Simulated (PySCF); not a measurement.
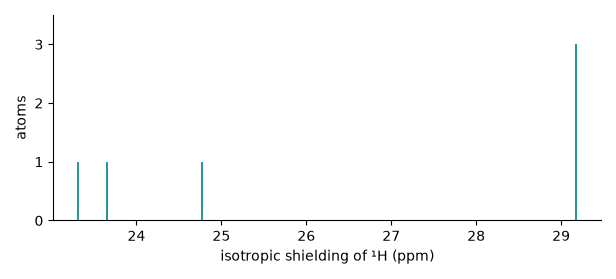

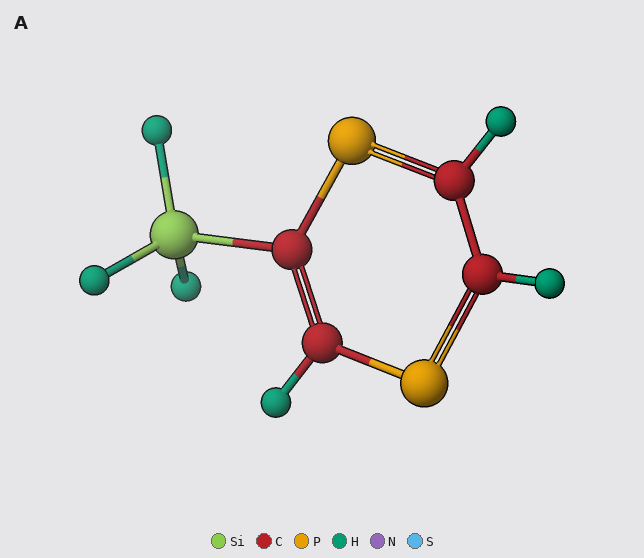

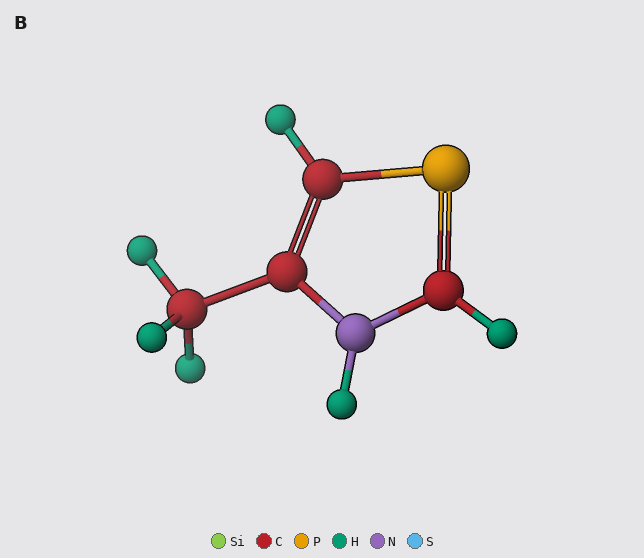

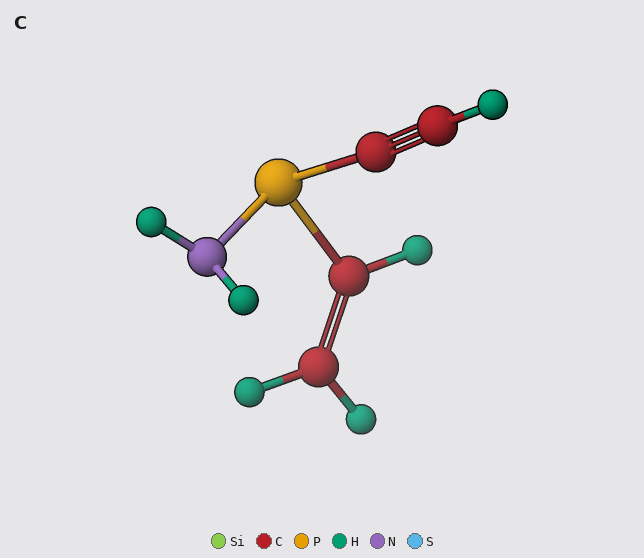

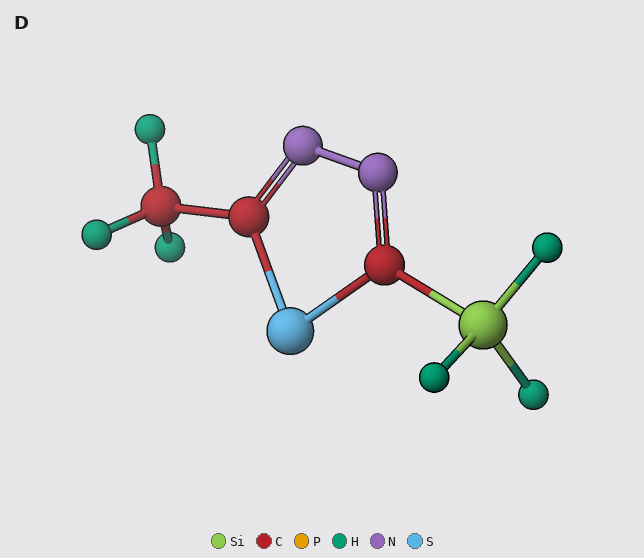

The sticks are computed shieldings of one of the molecules, for one fixed geometry (GFN2-xTB) with near-equal lines merged to their mean. Low shielding means a high chemical shift. Method: GIAO PBE0/pcSseg-1 NMR shielding, non-relativistic, gas phase (PySCF 2.14.0).

Question: Match the spectrum to a structure.

Answer: B, `Cc1cpc[nH]1`. Its 6 H atoms give lines at 23.31, 23.66, 24.77, 29.18 (3 atoms) ppm.

The geometry is semi-empirical. Around P, Si such bond lengths and angles can be off by a tenth of an ångström or more and by several degrees, and values that hang on the shape move with them.

Run times: 4 timed runs behind this (PBE0/pcSseg-1 NMR shielding; inputs of 12 to 13 atoms) took 29 to 86 s of wall time each, on one thread (processor not recorded).
